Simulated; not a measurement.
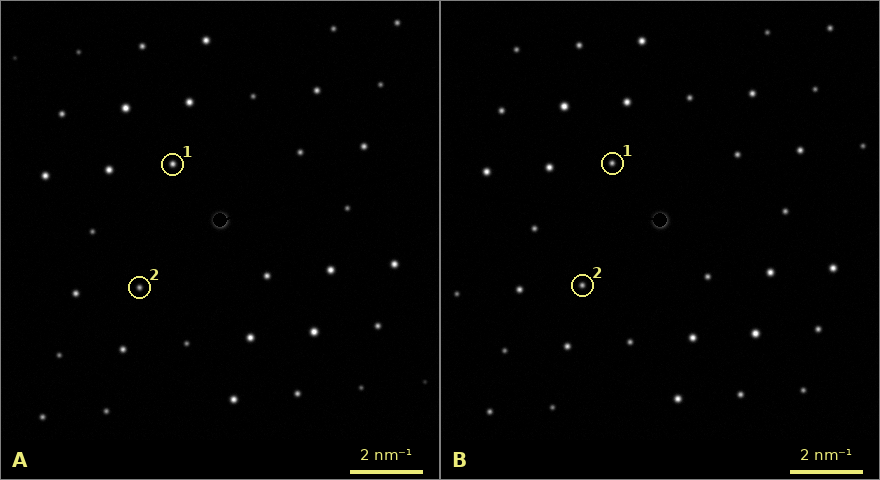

Kinematic electron diffraction patterns (120 kV, B = 0.5 Å², same scale) along [001] of the run's own cell, for the start and the end of one relaxation of Ge3As2 with the program, DFT PBE, scalar-relativistic, plane waves, PAW. k mesh 6×6×6. The start is a generated model structure, and the relaxation ends in the nearest stationary point of its symmetry, not necessarily the ground state. Spot 1 is -1 -1 0 and spot 2 is 1 -1 0 in both.

Start structure:

```
CELL_PARAMETERS angstrom
3.42612 1.97807 5.86851
-3.42612 1.97807 5.86851
0.00000 -3.95615 5.86851
ATOMIC_POSITIONS crystal
Ge 0.51492 0.98508 0.25000
Ge 0.25000 0.51492 0.98508
Ge 0.98508 0.25000 0.51492
Ge 0.48508 0.01492 0.75000
Ge 0.75000 0.48508 0.01492
Ge 0.01492 0.75000 0.48508
As 0.36428 0.36428 0.36428
As 0.13572 0.13572 0.13572
As 0.63572 0.63572 0.63572
As 0.86428 0.86428 0.86428
```

Question: Which pattern belongs to the start structure, and which to the relaxed one?

Answer: A is the start: its cell gives d(1) = 4.921 Å, d(2) = 3.426 Å and an angle of 90.0°. B is the relaxed structure, with d(1) = 4.849 Å (-1.5 %), d(2) = 3.547 Å (+3.5 %) and 90.0°.

Question: Name reflections whose intensity changes strongly on relaxation.

Answer: 0 2 0 goes from 6.5 to 15 % of the strongest spot; 1 1 0 goes from 33 to 18 % of the strongest spot.

Question: Summarise the relaxation behind the change.

Answer: The volume changed by -3.9 % to 22.94 Å³ an atom; with the mean shift removed, the atoms moved by up to 0.19 Å relative to the cell; the space group stayed R-3c (No. 167); the free energy fell by 12 meV an atom. Relaxed cell: a = 6.670 Å, b = 6.670 Å, c = 6.670 Å, α = 64.25°, β = 64.25°, γ = 64.25°.

Time and hardware: the PBE cell relaxation behind this (10 atoms in its input) took 8.6 min of wall time on one thread of Arm Neoverse V1, with a peak memory of 0.8 GiB. The command was `dft run input.yaml --threads 1 --pin off --max-ram 2560MiB --backend cpu --events-out ev --progress --plain --runs-dir out`. The host was shared, so the time is rough. The program was a development build.
